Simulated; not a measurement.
# Mo3Ru: one candidate of a structure search, part 2 of 3

Aim: relax a trial structure of Mo3Ru and see where it ends.

DFT PBE, scalar-relativistic, plane waves, PAW. The steps go on from the part before.

**3. Rough relaxation on the coarse mesh**

File input.yaml:

```yaml
crystal:
  lattice:
    - [4.32398358, 0.0, 0.0]
    - [0.0, 4.32398358, 0.0]
    - [0.0, 0.0, 4.32398358]
  atoms:
    - { symbol: Mo, position: [0.0, 0.5, 0.5] }
    - { symbol: Mo, position: [0.5, 0.0, 0.5] }
    - { symbol: Mo, position: [0.5, 0.5, 0.0] }
    - { symbol: Ru, position: [0.5, 0.5, 0.5] }
basis:
  ecutwfc: 420
kpoints:
  mp_grid: { grid: [4, 4, 4] }
hamiltonian:
  xc: pbe
scf:
  occupations: { method: gaussian, width: 0.1 }
  lower_state_search: "off"
output:
  forces: true
  stress: true
  eigenvalues: true
relax:
  adjacent_minimum: "off"
  f_tol: 0.04
  max_steps: 70
  cell: { stress_tol: 0.4 }
```

The run is started by

```sh
$ dft run input.yaml --threads 1 --pin off --max-ram 2560MiB --backend cpu --events-out ev --progress --plain --runs-dir out
```

The program printed:

```text
Warning: RAYON_NUM_THREADS=1 ignored (pool sized by the plan → 1); use --threads N
Engine: dft, x86_64-unknown-linux-gnu
Pseudopotentials: kind: paw
Pseudopotential: Mo, paw, valence charge 14, recommended cutoff 420 eV (normal), Mo.paw
Pseudopotential: Ru, paw, valence charge 16, recommended cutoff 420 eV (normal), Ru.paw
Functional definition: PBE
  parameter kappa = 0.804
  parameter beta = 0.06672455060314922
  exchange = pbe_x(kappa = kappa, mu = beta*pi^2/3)
  correlation = pbe_c(beta = beta)
Crystal: 4 atoms, lattice volume = 80.845 Å³
Basis set: ecut = 420 eV, 1575 PW (Γ), exchange–correlation on 60×60×60 points (8 copies of the dense FFT grid, shifted against one another)
Bands: 35, of which v1, the nominal top of the filled ones, is band 29 counted from 1 (28 counted from 0)
Symmetry: 48 space group operations
Space group: Pm-3m (ITA 221), of the structure as read, at distance tolerance 4.3e-5 Å
k-points: 10 of 64
Non-local potential: Mo, projectors of the file, l = 0: 3, l = 1: 2, l = 2: 2, l = 3: 1
Non-local potential: Ru, projectors of the file, l = 0: 3, l = 1: 2, l = 2: 2, l = 3: 1
PAW form: soft (Blöchl's): semilocal exchange-correlation on the pseudo side does not see the compensation charge
PAW one-centre angular grid: Mo, 590 points (default); XC on 64 Gauss nodes
PAW one-centre angular grid: Ru, 590 points (default); XC on 64 Gauss nodes
Initial density: superposition of atomic densities (neutral atoms: chi_scale 0, normalization atom), corrected by the library's trained network
Initial wavefunctions: pseudopotential atomic-orbital guess
Functional: x = pbe(κ = 0.804, μ = 0.2195149727645171), c = pbe(β = 0.06672455060314922)
SCF iter   1: F=—  HF=-20733.951380 eV  |F-HF|=—  |Δ(HF+E_count)|=         —  Δρ=1.64e-2  dr2=2.47e-1  ethr=1.77e-3  ⟨swp⟩=6.0  Hψ=1354  notcnv=0
preconditioner: auto → LDOS  [metal: Δε(μ)=0.028 eV  Ē_g=4.635 eV  σ=0.100 eV  W_gap=0.16  n_scr=26 (ndim 8)  ℏωp=21.1 eV  f_vac=0.047  D(μ)=9.49/eV (n_scr^D=146)  β→1.0]
SCF iter   2: F=—  HF=-20733.912733 eV  |F-HF|=—  |Δ(HF+E_count)|=   3.86e-2  Δρ=1.17e-2  dr2=6.51e-2  ethr=4.26e-4  ⟨swp⟩=2.0  Hψ=600  notcnv=0  defer=9
SCF iter   3: F=—  HF=-20733.903643 eV  |F-HF|=—  |Δ(HF+E_count)|=   9.09e-3  Δρ=4.90e-3  dr2=1.83e-2  ethr=1.12e-4  ⟨swp⟩=2.0  Hψ=624  notcnv=0  defer=9
SCF iter   4: F=—  HF=-20733.901095 eV  |F-HF|=—  |Δ(HF+E_count)|=   2.55e-3  Δρ=1.31e-3  dr2=1.48e-3  ethr=3.16e-5  ⟨swp⟩=2.0  Hψ=429  notcnv=0  defer=9
SCF iter   5: F=—  HF=-20733.900951 eV  |F-HF|=—  |Δ(HF+E_count)|=   1.45e-4  Δρ=2.60e-4  dr2=6.93e-5  ethr=2.55e-6  ⟨swp⟩=2.0  Hψ=465  notcnv=0  defer=9
SCF iter   6: F=—  HF=-20733.901107 eV  |F-HF|=—  |Δ(HF+E_count)|=   1.56e-4  Δρ=3.58e-5  dr2=8.73e-7  ethr=1.19e-7  ⟨swp⟩=2.0  Hψ=457  notcnv=0  defer=9
SCF iter   7: F=—  HF=-20733.901107 eV  |F-HF|=—  |Δ(HF+E_count)|=   6.38e-7  Δρ=1.07e-5  dr2=1.29e-7  ethr=1.72e-10  ⟨swp⟩=8.5  Hψ=1620  notcnv=0
SCF iter   8: F=-20733.901107 eV  HF=-20733.901107 eV  |F-HF|=1.82e-9  |Δ(HF+E_count)|=   4.68e-8  Δρ=2.46e-6  dr2=7.20e-9  ethr=1.72e-10  ⟨swp⟩=4.0  Hψ=1102  notcnv=0
SCF 1 converged in 8 iterations: F = -20733.901107 eV  dr2 = 7.20e-9
relax step   1: F+E_penalty+E_count = -20733.90110745 eV  Δ(F+E_penalty+E_count) = +0.000e0 eV  max|allowed force component| = 1.809e-28 eV/Å  Δτ_max = 0.0000 Å  P = +50.347 GPa  Ω = 80.845 Å³  (8 SCF iters, dr2 threshold 1.00e-7 eV, accepted)
Crystal: 4 atoms, lattice volume = 93.254 Å³
Basis set: ecut = 420 eV, 1839 PW (Γ), exchange–correlation on 60×60×60 points (8 copies of the dense FFT grid, shifted against one another)
Initial density: handed on by an earlier stage of this run
Initial wavefunctions: those handed on with the density
iter 1 solved again at ethr=1.77e-4 eV; its pass at ethr=3.10e-3 eV (dr2=1.03e-1 eV) is discarded
SCF iter   1: F=—  HF=-20736.418726 eV  |F-HF|=—  |Δ(HF+E_count)|=         —  Δρ=9.73e-3  dr2=1.03e-1  ethr=1.77e-4  ⟨swp⟩=1.0  Hψ=1934  notcnv=0
preconditioner: auto → LDOS  [metal: Δε(μ)=0.029 eV  Ē_g=3.976 eV  σ=0.100 eV  W_gap=0.16  n_scr=26 (ndim 8)  ℏωp=19.6 eV  f_vac=0.065  D(μ)=8.11/eV (n_scr^D=92)  β→1.0]
SCF iter   2: F=—  HF=-20736.425621 eV  |F-HF|=—  |Δ(HF+E_count)|=   6.89e-3  Δρ=8.85e-3  dr2=9.06e-2  ethr=1.77e-4  ⟨swp⟩=2.0  Hψ=696  notcnv=0
SCF iter   3: F=—  HF=-20736.410694 eV  |F-HF|=—  |Δ(HF+E_count)|=   1.49e-2  Δρ=2.19e-3  dr2=4.95e-3  ethr=1.56e-4  ⟨swp⟩=2.0  Hψ=706  notcnv=0  defer=5
SCF iter   4: F=—  HF=-20736.410185 eV  |F-HF|=—  |Δ(HF+E_count)|=   5.08e-4  Δρ=4.25e-4  dr2=2.74e-4  ethr=8.53e-6  ⟨swp⟩=2.0  Hψ=423  notcnv=0  defer=5
SCF iter   5: F=—  HF=-20736.410243 eV  |F-HF|=—  |Δ(HF+E_count)|=   5.77e-5  Δρ=1.21e-4  dr2=2.31e-5  ethr=4.72e-7  ⟨swp⟩=2.0  Hψ=627  notcnv=0  defer=5
SCF iter   6: F=—  HF=-20736.410251 eV  |F-HF|=—  |Δ(HF+E_count)|=   8.06e-6  Δρ=3.60e-5  dr2=1.78e-6  ethr=3.98e-8  ⟨swp⟩=2.0  Hψ=458  notcnv=0  defer=5
SCF iter   7: F=-20736.410251 eV  HF=-20736.410251 eV  |F-HF|=2.12e-8  |Δ(HF+E_count)|=   1.23e-7  Δρ=6.00e-6  dr2=3.90e-8  ethr=6.90e-10  ⟨swp⟩=7.4  Hψ=1344  notcnv=0
SCF 2 converged in 7 iterations: F = -20736.410251 eV  dr2 = 3.90e-8
relax step   2: F+E_penalty+E_count = -20736.41025131 eV  Δ(F+E_penalty+E_count) = -2.509e0 eV  max|allowed force component| = 1.026e-29 eV/Å  Δτ_max = 0.0000 Å  P = +16.990 GPa  Ω = 93.254 Å³  energy of the carried Pulay correction = -3.537e-3 eV  (7 SCF iters, dr2 threshold 4.00e-7 eV, accepted)
Crystal: 4 atoms, lattice volume = 101.142 Å³
Basis set: ecut = 420 eV, 1935 PW (Γ), exchange–correlation on 60×60×60 points (8 copies of the dense FFT grid, shifted against one another)
iter 1 solved again at ethr=1.08e-4 eV; its pass at ethr=3.10e-3 eV (dr2=6.24e-2 eV) is discarded
SCF iter   1: F=—  HF=-20736.902543 eV  |F-HF|=—  |Δ(HF+E_count)|=         —  Δρ=6.41e-3  dr2=6.24e-2  ethr=1.08e-4  ⟨swp⟩=2.1  Hψ=1761  notcnv=0
preconditioner: auto → LDOS  [metal: Δε(μ)=0.056 eV  Ē_g=3.606 eV  σ=0.100 eV  W_gap=0.30  n_scr=26 (ndim 8)  ℏωp=18.8 eV  f_vac=0.073  D(μ)=7.93/eV (n_scr^D=80)  β→1.0]
SCF iter   2: F=—  HF=-20736.900029 eV  |F-HF|=—  |Δ(HF+E_count)|=   2.51e-3  Δρ=4.45e-3  dr2=2.58e-2  ethr=1.08e-4  ⟨swp⟩=2.2  Hψ=565  notcnv=0
SCF iter   3: F=—  HF=-20736.896382 eV  |F-HF|=—  |Δ(HF+E_count)|=   3.65e-3  Δρ=2.01e-3  dr2=5.89e-3  ethr=4.45e-5  ⟨swp⟩=2.0  Hψ=601  notcnv=0
SCF iter   4: F=—  HF=-20736.895764 eV  |F-HF|=—  |Δ(HF+E_count)|=   6.18e-4  Δρ=5.44e-4  dr2=2.16e-4  ethr=1.02e-5  ⟨swp⟩=2.0  Hψ=447  notcnv=0
SCF iter   5: F=—  HF=-20736.895624 eV  |F-HF|=—  |Δ(HF+E_count)|=   1.40e-4  Δρ=1.35e-4  dr2=1.26e-5  ethr=3.72e-7  ⟨swp⟩=2.1  Hψ=624  notcnv=0
SCF iter   6: F=-20736.895628 eV  HF=-20736.895628 eV  |F-HF|=2.01e-7  |Δ(HF+E_count)|=   3.59e-6  Δρ=1.80e-5  dr2=1.91e-7  ethr=6.90e-10  ⟨swp⟩=5.0  Hψ=1607  notcnv=0
SCF 3 converged in 6 iterations: F = -20736.895628 eV  dr2 = 1.91e-7
relax step   3: F+E_penalty+E_count = -20736.89562788 eV  Δ(F+E_penalty+E_count) = -4.854e-1 eV  max|allowed force component| = 1.170e-29 eV/Å  Δτ_max = 0.0000 Å  P = +3.787 GPa  Ω = 101.142 Å³  energy of the carried Pulay correction = -5.537e-3 eV  (6 SCF iters, dr2 threshold 4.00e-7 eV, accepted)
Crystal: 4 atoms, lattice volume = 103.657 Å³
Basis set: ecut = 420 eV, 2007 PW (Γ), exchange–correlation on 60×60×60 points (8 copies of the dense FFT grid, shifted against one another)
iter 1 solved again at ethr=7.90e-6 eV; its pass at ethr=3.10e-3 eV (dr2=4.58e-3 eV) is discarded
SCF iter   1: F=—  HF=-20736.929648 eV  |F-HF|=—  |Δ(HF+E_count)|=         —  Δρ=1.77e-3  dr2=4.40e-3  ethr=7.90e-6  ⟨swp⟩=2.0  Hψ=1777  notcnv=0
preconditioner: auto → LDOS  [metal: Δε(μ)=0.075 eV  Ē_g=3.522 eV  σ=0.100 eV  W_gap=0.40  n_scr=26 (ndim 8)  ℏωp=18.6 eV  f_vac=0.077  D(μ)=7.27/eV (n_scr^D=80)  β→1.0]
SCF iter   2: F=—  HF=-20736.929474 eV  |F-HF|=—  |Δ(HF+E_count)|=   1.73e-4  Δρ=1.18e-3  dr2=2.02e-3  ethr=7.58e-6  ⟨swp⟩=2.2  Hψ=528  notcnv=0
SCF iter   3: F=—  HF=-20736.929204 eV  |F-HF|=—  |Δ(HF+E_count)|=   2.70e-4  Δρ=5.49e-4  dr2=4.53e-4  ethr=3.48e-6  ⟨swp⟩=2.0  Hψ=514  notcnv=0
SCF iter   4: F=—  HF=-20736.929157 eV  |F-HF|=—  |Δ(HF+E_count)|=   4.66e-5  Δρ=1.61e-4  dr2=1.64e-5  ethr=7.81e-7  ⟨swp⟩=2.0  Hψ=414  notcnv=0
SCF iter   5: F=—  HF=-20736.928941 eV  |F-HF|=—  |Δ(HF+E_count)|=   2.16e-4  Δρ=4.22e-5  dr2=1.21e-6  ethr=2.82e-8  ⟨swp⟩=2.1  Hψ=619  notcnv=0
SCF iter   6: F=-20736.928941 eV  HF=-20736.928941 eV  |F-HF|=1.84e-8  |Δ(HF+E_count)|=   2.69e-7  Δρ=6.05e-6  dr2=1.77e-8  ethr=6.90e-10  ⟨swp⟩=5.7  Hψ=1299  notcnv=0
SCF 4 converged in 6 iterations: F = -20736.928941 eV  dr2 = 1.77e-8
relax step   4: F+E_penalty+E_count = -20736.92894113 eV  Δ(F+E_penalty+E_count) = -3.331e-2 eV  max|allowed force component| = 1.026e-29 eV/Å  Δτ_max = 0.0000 Å  P = +0.583 GPa  Ω = 103.657 Å³  energy of the carried Pulay correction = -6.139e-3 eV  (6 SCF iters, dr2 threshold 4.00e-7 eV, accepted)
Crystal: 4 atoms, lattice volume = 104.151 Å³
iter 1 solved again at ethr=3.66e-7 eV; its pass at ethr=3.10e-3 eV (dr2=2.12e-4 eV) is discarded
SCF iter   1: F=—  HF=-20736.929958 eV  |F-HF|=—  |Δ(HF+E_count)|=         —  Δρ=3.62e-4  dr2=1.89e-4  ethr=3.66e-7  ⟨swp⟩=2.1  Hψ=1575  notcnv=0
preconditioner: auto → LDOS  [metal: Δε(μ)=0.081 eV  Ē_g=3.509 eV  σ=0.100 eV  W_gap=0.43  n_scr=26 (ndim 8)  ℏωp=18.6 eV  f_vac=0.078  D(μ)=7.08/eV (n_scr^D=80)  β→1.0]
SCF iter   2: F=—  HF=-20736.929712 eV  |F-HF|=—  |Δ(HF+E_count)|=   2.46e-4  Δρ=2.21e-4  dr2=7.28e-5  ethr=3.25e-7  ⟨swp⟩=2.0  Hψ=476  notcnv=0
SCF iter   3: F=—  HF=-20736.929703 eV  |F-HF|=—  |Δ(HF+E_count)|=   9.11e-6  Δρ=1.13e-4  dr2=1.95e-5  ethr=1.25e-7  ⟨swp⟩=2.3  Hψ=537  notcnv=0
SCF iter   4: F=—  HF=-20736.929701 eV  |F-HF|=—  |Δ(HF+E_count)|=   1.84e-6  Δρ=3.66e-5  dr2=8.27e-7  ethr=3.37e-8  ⟨swp⟩=2.0  Hψ=419  notcnv=0
SCF iter   5: F=-20736.929701 eV  HF=-20736.929701 eV  |F-HF|=8.76e-9  |Δ(HF+E_count)|=   1.27e-7  Δρ=9.88e-6  dr2=6.43e-8  ethr=6.90e-10  ⟨swp⟩=4.3  Hψ=1141  notcnv=0
SCF 5 converged in 5 iterations: F = -20736.929701 eV  dr2 = 6.43e-8
relax step   5: F+E_penalty+E_count = -20736.92970066 eV  Δ(F+E_penalty+E_count) = -7.595e-4 eV  max|allowed force component| = 1.065e-29 eV/Å  Δτ_max = 0.0000 Å  P = -0.013 GPa  Ω = 104.151 Å³  energy of the carried Pulay correction = -6.255e-3 eV  (5 SCF iters, dr2 threshold 4.00e-7 eV, accepted)
Basis set: ecut = 420 eV, 2007 PW (Γ), exchange–correlation on 64×64×64 points (8 copies of the dense FFT grid, shifted against one another)
Initial wavefunctions: pseudopotential atomic-orbital guess (no wavefunctions were taken with the density)
iter 1 solved again at ethr=2.53e-7 eV; its pass at ethr=3.10e-3 eV (dr2=1.47e-4 eV) is discarded
SCF iter   1: F=—  HF=-20736.939391 eV  |F-HF|=—  |Δ(HF+E_count)|=         —  Δρ=9.01e-4  dr2=6.36e-5  ethr=2.53e-7  ⟨swp⟩=3.7  Hψ=2283  notcnv=0
preconditioner: auto → LDOS  [metal: Δε(μ)=0.083 eV  Ē_g=3.510 eV  σ=0.100 eV  W_gap=0.44  n_scr=26 (ndim 8)  ℏωp=18.6 eV  f_vac=0.077  D(μ)=7.03/eV (n_scr^D=80)  β→1.0]
SCF iter   2: F=—  HF=-20736.944355 eV  |F-HF|=—  |Δ(HF+E_count)|=   4.96e-3  Δρ=2.05e-4  dr2=5.61e-5  ethr=1.10e-7  ⟨swp⟩=3.0  Hψ=652  notcnv=0
SCF iter   3: F=—  HF=-20736.944339 eV  |F-HF|=—  |Δ(HF+E_count)|=   1.68e-5  Δρ=9.45e-5  dr2=1.18e-5  ethr=9.67e-8  ⟨swp⟩=2.0  Hψ=565  notcnv=0
SCF iter   4: F=—  HF=-20736.944351 eV  |F-HF|=—  |Δ(HF+E_count)|=   1.28e-5  Δρ=1.95e-5  dr2=3.83e-7  ethr=2.04e-8  ⟨swp⟩=2.0  Hψ=418  notcnv=0
SCF iter   5: F=—  HF=-20736.944349 eV  |F-HF|=—  |Δ(HF+E_count)|=   2.57e-6  Δρ=6.51e-6  dr2=7.21e-8  ethr=6.61e-10  ⟨swp⟩=2.0  Hψ=616  notcnv=0
SCF iter   6: F=—  HF=-20736.944349 eV  |F-HF|=—  |Δ(HF+E_count)|=   1.62e-8  Δρ=1.52e-6  dr2=2.61e-9  ethr=4.41e-12  ⟨swp⟩=3.8  Hψ=1481  notcnv=0
SCF iter   7: F=-20736.944349 eV  HF=-20736.944349 eV  |F-HF|=7.28e-11  |Δ(HF+E_count)|=  4.15e-10  Δρ=2.77e-7  dr2=8.46e-11  ethr=4.41e-12  ⟨swp⟩=4.0  Hψ=1095  notcnv=0
SCF 6 converged in 7 iterations: F = -20736.944349 eV  dr2 = 8.46e-11
relax step   6: F+E_penalty+E_count = -20736.94434888 eV  Δ(F+E_penalty+E_count) = -1.465e-2 eV  max|allowed force component| = 3.504e-29 eV/Å  Δτ_max = 0.0000 Å  P = +0.275 GPa  Ω = 104.151 Å³  stress off target by 2.75e-1 GPa  SCF on the basis re-selected at this cell (its energy is not comparable with the rows above)  (7 SCF iters)
basis re-selected at this cell: Δ(F+E_penalty+E_count) = -1.465e-2 eV, ΔP = +0.288 GPa vs the last step (what re-selecting the basis moved, of the pressure what is left beyond the Pulay correction that the steps carried, after the strain that the cell walked since its last selection, with what the two solves' SCF thresholds leave and, on support functions, any second-order correction that the steps lacked; it is no measure of the basis error at this ecutwfc). The dense FFT grid was sized anew with the basis: this SCF ran on 32×32×32 points, the steps before it on 30×30×30, so part of this shift can come from that change (see relax.cell in the input reference). This SCF's stress stands 2.75e-1 GPa from its target on what of the cell is left free (relax.cell.stress_tol is 4.00e-1 GPa) and its largest allowed force component is 3.50e-29 eV/Å (relax.f_tol is 4.00e-2 eV/Å): within both
SCF converged after 7 iterations
Free energy (F): -20736.944349 eV
Harris-Foulkes:  -20736.944349 eV  (|F-HF|=7.28e-11)
Internal energy: -20736.909182 eV  (E = F + TS)
E sigma→0 (E₀):  -20736.926765 eV
Entropy (-TS):   -0.035167 eV (-8.792 meV/atom)
Fermi energy:    10.796141 eV
--- Per-component energies (eV) ---
  E_band       = -849.326817
  E_kinetic    = 1829.829902
  E_local      = -7387.027037  (includes V_loc(G=0)·N_el)
  E_nonlocal   = 779.702790
  E_hartree    = 2749.297040
  E_xc         = -731.501648
  E_vxc        = -913.292937  (∫ρ·V_xc dr)
  E_paw        = -13067.100572  (= ΣΔE_a)
  E_vpaw       = -657.133969  (= ΣTr[D̂ρ^β])
  E_aug_tail   = -0.000055  (compensation charges beyond the density's cutoff)
  E_ewald      = -4910.109603
  E_smearing   = -0.035167  (= −TS)
  E_closure    = -0.000000  (closes the sum)
  Σ components = -20736.944349   (vs F -20736.944349, Δ=0.00e0)
--- Forces (eV/Å), atoms counted from 1 ---
  atom   1  Mo     0.00000000    -0.00000000    -0.00000000
  atom   2  Mo     0.00000000    -0.00000000     0.00000000
  atom   3  Mo    -0.00000000     0.00000000    -0.00000000
  atom   4  Ru    -0.00000000    -0.00000000    -0.00000000
  max |Σ_I F_I| component: 2.31e-29 eV/Å
--- Stress (GPa, compression-positive) ---
        0.274703      -0.000000      -0.000000
       -0.000000       0.274703      -0.000000
       -0.000000      -0.000000       0.274703
  P = ⅓ Tr σ = 0.2747 GPa (2.747 kbar)
--- Band table (eV; the first three rows and the last of 10) ---
  k-point 0: bands = ["-62.6787", "-50.3401", "-50.3249", "-50.3249", "-32.8999", "-32.8999", "-32.8999", "-24.4057", "-24.4057", "-24.4057", "-24.3655", "-24.3655", "-24.3655", "-24.2672", "-24.2672", "-24.2672", "5.3288", "5.3629", "5.3629", "5.4028", "5.4028", "5.4028", "8.2007", "9.1278", "9.1278", "11.0656", "11.0656", "11.0656", "12.4387", "12.4689", "12.4689", "12.4689", "13.1828", "13.1828", "13.1828"]
  k-point 1: bands = ["-62.6782", "-50.3400", "-50.3299", "-50.3249", "-32.8993", "-32.8993", "-32.8384", "-24.4339", "-24.3995", "-24.3995", "-24.3701", "-24.3701", "-24.3663", "-24.3587", "-24.2718", "-24.2718", "5.3802", "5.4349", "5.4584", "5.7782", "5.7782", "6.3618", "8.5265", "9.1245", "9.4828", "10.7431", "10.7431", "10.9450", "11.0607", "11.0607", "11.6566", "12.0206", "12.4697", "12.9413", "12.9413"]
  k-point 2: bands = ["-62.6776", "-50.3397", "-50.3350", "-50.3249", "-32.8987", "-32.8987", "-32.7756", "-24.5274", "-24.3876", "-24.3876", "-24.3855", "-24.3803", "-24.3803", "-24.3670", "-24.2764", "-24.2764", "5.3971", "5.4678", "5.5750", "6.2918", "6.2918", "8.2672", "8.7502", "9.2275", "9.6756", "9.6756", "10.0617", "10.3182", "10.8265", "10.9092", "10.9092", "11.3544", "11.5843", "12.4704", "12.8656"]
  k-point 9: bands = ["-62.6755", "-50.3396", "-50.3396", "-50.3396", "-32.7732", "-32.7732", "-32.7732", "-24.6241", "-24.4782", "-24.4782", "-24.4567", "-24.4567", "-24.4567", "-24.3057", "-24.3057", "-24.3057", "7.5777", "7.5777", "7.5777", "7.9458", "7.9458", "7.9458", "8.5060", "8.5060", "8.8702", "9.8196", "9.8196", "9.8196", "10.6438", "10.6963", "10.6963", "10.6963", "11.5866", "11.5866", "12.2675"]
--- Relaxed structure (5 steps of the walk, 5 accepted, 1 SCFs on fresh bases) ---
  F+E_penalty+E_count = -20736.94434888 eV   max|allowed force component| = 3.504e-29 eV/Å   (the final SCF, on the basis selected at the relaxed cell)
  cell:  # Å, volume = 104.1506 Å³
    - [4.704938680368877, 9.982736878407174e-33, -1.781485198558193e-33]
    - [5.938283995193976e-33, 4.704938680368877, 0.0]
    - [-2.8086478355647184e-33, 0.0, 4.704938680368877]
  atoms:
    - { symbol: Mo, position: [-1.558922387336521e-34, 0.5, 0.5] }
    - { symbol: Mo, position: [0.5, -1.9300943843242244e-34, 0.5] }
    - { symbol: Mo, position: [0.5, 0.5, -1.596039587039043e-34] }
    - { symbol: Ru, position: [0.5, 0.5, 0.5] }
```

It took 25 s on 1 thread of Intel Xeon at 2.50GHz (Skylake/Cascade Lake), shared host; peak memory 0.4 GiB.

Step by step:

```csv
step,E - E(step 1) (eV/cell),largest force component (eV/Å),pressure (GPa),volume (Å³)
1,0.0000,0.0000,50.35,80.84
2,-2.5091,0.0000,16.99,93.25
3,-2.9945,0.0000,3.79,101.14
4,-3.0278,0.0000,0.58,103.66
5,-3.0286,0.0000,-0.01,104.15
6,-3.0432,0.0000,0.27,104.15
```

Step 1 is the start. Step 6 repeats the geometry before it on a plane-wave basis chosen anew for that cell, so its energy need not be comparable with the rows above.

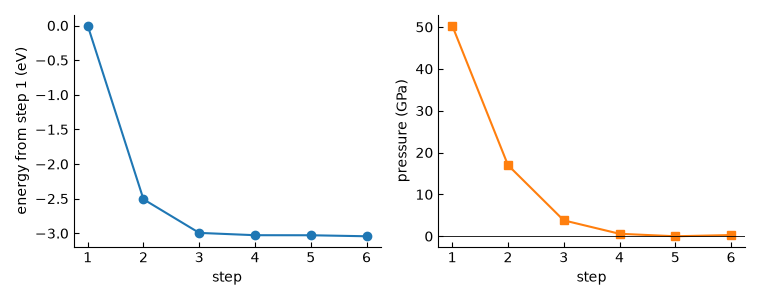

Energy and pressure along the relaxation.

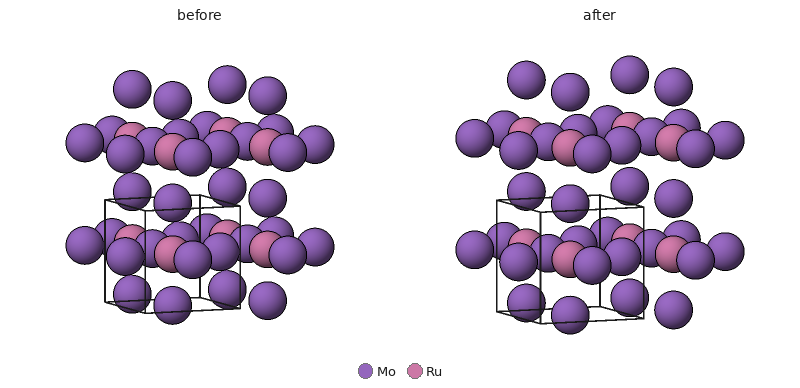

The structure before (left) and after (right) the relaxation, drawn at the same scale.

|  | before | after | change |
| --- | --- | --- | --- |
| a (Å) | 4.324 | 4.705 | +8.8 % |
| b (Å) | 4.324 | 4.705 | +8.8 % |
| c (Å) | 4.324 | 4.705 | +8.8 % |
| volume (Å³/atom) | 20.21 | 26.04 | +28.8 % |
| shortest distance (Å) | 2.162 | 2.352 | +8.8 % |
| space group (0.01 Å) | Pm-3m | Pm-3m | same |

Forces and stress were held to the start's 48 operations: a distortion of lower symmetry was not tested.

(Part 2 of 3 ends here.)
